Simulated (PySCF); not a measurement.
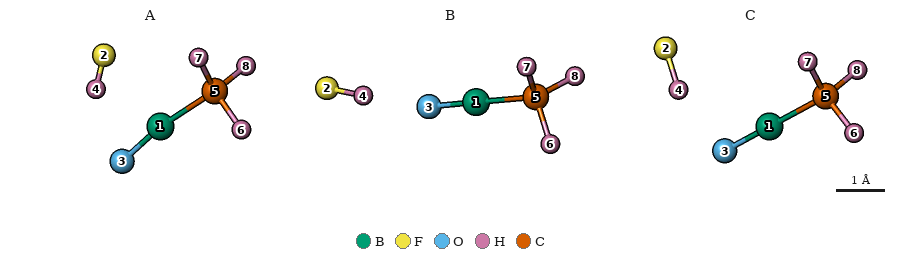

3 geometries from one relaxation of CH$_{4}$BFO (started from a transition state, displaced along its imaginary mode), in shuffled order. A ball-and-stick model, seen at a tilt.

Theory: RKS PBE0-D4/def2-TZVP, density fitting in PySCF 2.14.0. 

Q: Put them in the order of the run, from the start to the converged end.

A: A, C, B. They are steps 0, 16, 48, at +56.1 kcal/mol, +1.53 kcal/mol relative to the last. The atom that moves furthest after the best rigid fit is F2 (2.03 Å). By element the largest moves are F 2.03 Å, O 1.16 Å, H 0.83 Å, B 0.63 Å, C 0.55 Å. Among the contacts that change: B1–F2 2.140 → 3.809 Å, F2–H4 0.733 → 0.937 Å, B1–O3 1.197 → 1.205 Å, B1–C5 1.531 → 1.523 Å. Bond angles that change, for instance: O3–B1–C5 171.3° → 179.6°, B1–C5–H6 103.0° → 110.3°, B1–C5–H7 113.7° → 110.4°. After 48 geometry steps the energy has fallen by 56.1 kcal/mol. The run took 5.1 min on 4 threads of Arm Neoverse V2, on a shared host.
